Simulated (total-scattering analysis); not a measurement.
# Amorphous Ni₃₁Al₆₉ quenched at different rates

The plot shows three simulated samples of amorphous Ni₃₁Al₆₉ at 300 K that differ in quench rate. The method: classical molecular dynamics, EAM Ni-Al-H potential (Angelo, Moody and Baskes, Modell. Simul. Mater. Sci. Eng. 3, 289 (1995)). Each curve is an average over some 8 ps.

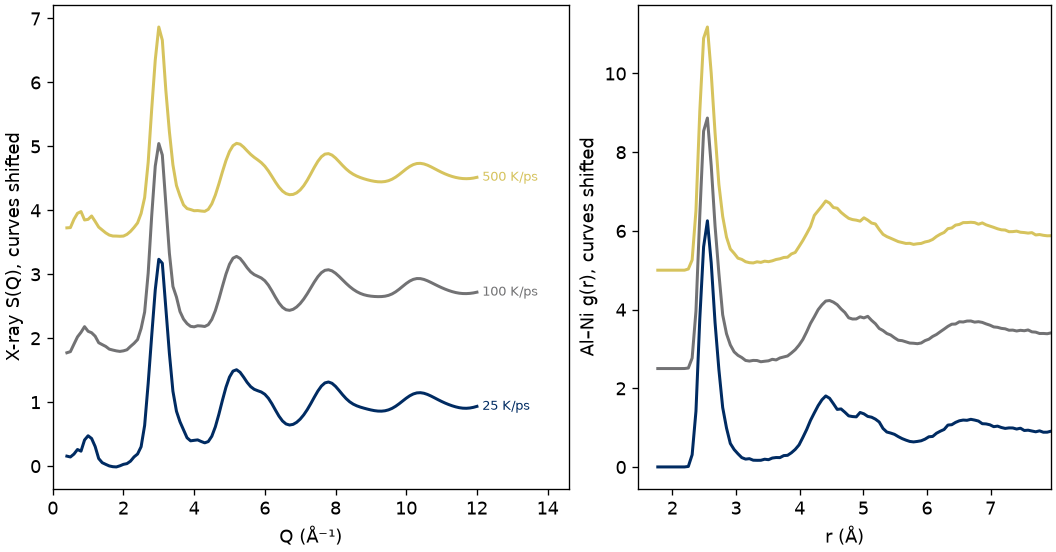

| quench rate (K/ps) | density (g/cm³) | highest peak of S(Q) (Å⁻¹) | S there | Al–Ni distance (Å) | Ni around Al up to 3.4 Å | potential energy (meV/atom, from the lowest) |
| --- | --- | --- | --- | --- | --- | --- |
| 25 | 4.17 | 3.04 | 3.30 | 2.54 | 3.7 | 0 |
| 100 | 4.18 | 3.02 | 3.27 | 2.53 | 3.7 | 1 |
| 500 | 4.16 | 3.02 | 3.30 | 2.53 | 3.6 | 7 |

The highest peak of S(Q) is about the same for all rates. The slowest quench ends 7 meV per atom under the fastest, since its atoms had more time to find low places. Even 25 K/ps, the slowest rate here, is millions of times faster than melt spinning.

Wall times in the study that this comes from, which may hold more runs than are used here (LAMMPS, Al69Ni31, 500 atoms), all on 1 thread of Arm Neoverse V2, shared host:

| run | wall time |
| --- | --- |
| dynamics of 13612 steps in all | 7.6 s |
| dynamics of 21732 steps in all | 12 s |
| dynamics of 52181 steps in all | 29 s |
